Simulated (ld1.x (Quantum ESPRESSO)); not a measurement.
# Pseudopotential generation for selenium: ultrasoft, LDA (PZ)

Task: generate the file, and judge it by its errors in other configurations, its logarithmic derivatives, its ghosts and its cutoff.

The numbers are computed with ld1.x (Quantum ESPRESSO) 7.5 (LDA (PZ), scalar-relativistic, spin-unpolarised reference atom).

## Step 1: The design

The settings as typed:

```
element                 : selenium (Se, Z = 34)
type                    : ultrasoft
frozen core             : [Ar] 3d10
valence charge          : 6
reference configuration : 4s2 4p2 (charge +2)
partial waves           : 4s (bound): rcut 1.55, rcutus 1.75 bohr; 4s channel at -2.5 Ry: rcut 1.55, rcutus 1.75 bohr; 4p (bound): rcut 1.70, rcutus 1.85 bohr; 4p channel at -1.45 Ry: rcut 1.70, rcutus 1.85 bohr
local potential         : all-electron potential smoothed inside 1.55 bohr (lloc = -1)
core correction         : a·sin(br)/r model core inside 1.05 bohr
augmentation charge     : built from norm-conserving waves at rcut, not smoothed further
```

## Step 2: Generating the potential

Se.in reads:

```
 &input
   title='Se', zed=34., rel=1, dft='PZ', iswitch=3,
   config='[Ar] 3d10 4s2 4p2',
   nld=2, rlderiv=2.00, eminld=-5.0, emaxld=5.0, deld=0.02
 /
 &inputp
   pseudotype=3, tm=.true., lloc=-1, rcloc=1.55,
   nlcc=.true., rcore=1.05,
   file_pseudopw='Se.UPF', file_wfcaegen='ae.wfc', file_wfcncgen='nc.wfc', file_beta='beta', file_chi='chi', file_wfcusgen='us.wfc'
 /
4
4S  1  0   2.00   0.00  1.55  1.75  0.0
4S  1  0   0.00  -2.50  1.55  1.75  0.0
4P  2  1   2.00   0.00  1.70  1.85  0.0
4P  2  1   0.00  -1.45  1.70  1.85  0.0
 &test
   configts(1)='4s2 4p2'
 /
```

Started as:

```console
$ ld1.x < Se.in > Se.out
```

Output in Se.out (without the banner and most projector matrices):

```text
     Program LD1 v.7.5
     --------------------------- All-electron run ----------------------------

     Se
     scalar relativistic calculation

     atomic number is 34.00
     dft =PZ   lsd =0 sic =0 latt =0  beta=0.20 tr2=1.0E-14
     Exchange-correlation= PZ
                           (   1   1   0   0   0   0   0)
     mesh =1211 r(mesh) =  99.34906 a.u. xmin = -7.00 dx = 0.01250
     1 Ry =  13.60569312 eV, c = 137.03599908

     n l     nl                  e(Ry)          e(Ha)          e(eV)
     1 0     1S 1( 2.00)      -919.2389      -459.6194    -12506.8822
     2 0     2S 1( 2.00)      -119.6299       -59.8150     -1627.6482
     2 1     2P 1( 6.00)      -105.5365       -52.7683     -1435.8974
     3 0     3S 1( 2.00)       -17.3058        -8.6529      -235.4570
     3 1     3P 1( 6.00)       -12.8979        -6.4490      -175.4855
     3 2     3D 1(10.00)        -5.5939        -2.7969       -76.1087
     4 0     4S 1( 2.00)        -2.7864        -1.3932       -37.9103
     4 1     4P 1( 2.00)        -1.8895        -0.9447       -25.7075

     final scf error:  1.7E-15 reached in  27 iterations

     Etot =   -4851.253885 Ry,   -2425.626942 Ha,  -66004.671617 eV

     Ekin =    4948.775972 Ry,    2474.387986 Ha,   67331.527208 eV
     Encl =  -11649.730986 Ry,   -5824.865493 Ha, -158502.664765 eV
     Eh   =    2017.554115 Ry,    1008.777057 Ha,   27450.222145 eV
     Exc  =    -167.852985 Ry,     -83.926493 Ha,   -2283.756205 eV

     normalization and overlap integrals

     s(1S/1S) =  1.000000  <r> =   0.0441  <r2> =    0.0026  r(max) =   0.0287
     s(2S/2S) =  1.000000  <r> =   0.1962  <r2> =    0.0454  r(max) =   0.1651
     s(2P/2P) =  1.000000  <r> =   0.1713  <r2> =    0.0359  r(max) =   0.1318
     s(3S/3S) =  1.000000  <r> =   0.5751  <r2> =    0.3809  r(max) =   0.5021
     s(3P/3P) =  1.000000  <r> =   0.5901  <r2> =    0.4087  r(max) =   0.5021
     s(3D/3D) =  1.000000  <r> =   0.6289  <r2> =    0.4940  r(max) =   0.4487
     s(4S/4S) =  1.000000  <r> =   1.6873  <r2> =    3.2358  r(max) =   1.4713
     s(4P/4P) =  1.000000  <r> =   1.9805  <r2> =    4.4933  r(max) =   1.6882

     ------------------------ End of All-electron run ------------------------

     --------------------- Generating US pseudopotential ---------------------

      Generating local potential from pseudized AE potential:
      Matching radius rcloc =   1.5500

      Local pseudo, rcloc= 1.566 Estimated cut-off energy=     9.51 Ry

      Computing core charge for nlcc:

       r > 1.06 : true rho core
       r < 1.06 : rho core = a sin(br)/r    a=  10.92  b=   2.51

      Integrated core pseudo-charge :   6.13

      Wfc   4S  rcut= 1.566  Using Troullier-Martins method
      Wfc-us  4S rcutus= 1.731  Estimated cut-off energy=    15.79 Ry

      Wfc   4S  rcut= 1.566  Using Troullier-Martins method
      Wfc-us  4S rcutus= 1.731  Estimated cut-off energy=    16.35 Ry

      Wfc   4P  rcut= 1.688  Using Troullier-Martins method
      Wfc-us  4P rcutus= 1.866  Estimated cut-off energy=    21.97 Ry

      Wfc   4P  rcut= 1.688  Using Troullier-Martins method
      Wfc-us  4P rcutus= 1.866  Estimated cut-off energy=    22.83 Ry

     ------------------- End of pseudopotential generation -------------------

     [... the all-electron block is printed once more ...]


     Computing logarithmic derivative in   1.99852
     Computing logarithmic derivative in   1.99852
     Computing the partial wave expansion
     R is outside the sphere for l=    0 j= 0.00
     R is outside the sphere for l=    0 j= 0.00
     R is outside the sphere for l=    1 j= 0.00
     R is outside the sphere for l=    1 j= 0.00

     ---------------------- Testing the pseudopotential ----------------------

     Se
     scalar relativistic calculation

     atomic number is 34.00   valence charge is  6.00
     dft =PZ   lsd =0 sic =0 latt =0  beta=0.20 tr2=1.0E-14
     mesh =1211 r(mesh) =  99.34906 xmin = -7.00 dx = 0.01250

     n l     nl             e AE (Ry)        e PS (Ry)    De AE-PS (Ry)
     1 0     4S   1( 2.00)       -2.78636       -2.78636        0.00001
     2 1     4P   1( 2.00)       -1.88946       -1.88947        0.00000

     eps = 9.1E-16  iter =  3

     Etot =   -4851.253885 Ry,   -2425.626942 Ha,  -66004.671617 eV
     Etotps =   -25.883037 Ry,     -12.941519 Ha,    -352.156665 eV

     Ekin =       5.530283 Ry,       2.765141 Ha,      75.243328 eV
     Encl =     -29.122108 Ry,     -14.561054 Ha,    -396.226458 eV
     Ehrt =       7.831259 Ry,       3.915629 Ha,     106.549705 eV
     Ecxc =     -12.691755 Ry,      -6.345878 Ha,    -172.680130 eV
     (Ecc =      -9.236068 Ry,      -4.618034 Ha,    -125.663104 eV)
     Epseu=       2.569284 Ry,       1.284642 Ha,      34.956891 eV

     ---------------------- End of pseudopotential test ----------------------
```

Wall time 1.5 s (1 thread, shared host). (Generation and the later configuration tests together.)

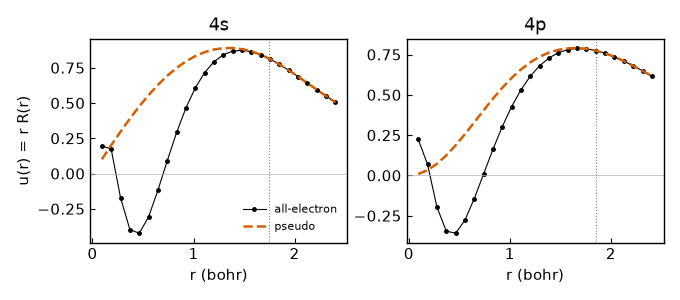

All-electron and pseudo partial waves (4s, 4p), with the matching radii dotted. The curves join 26 sampled radii, too few to resolve the innermost nodes.

[end of part 1 of 2]
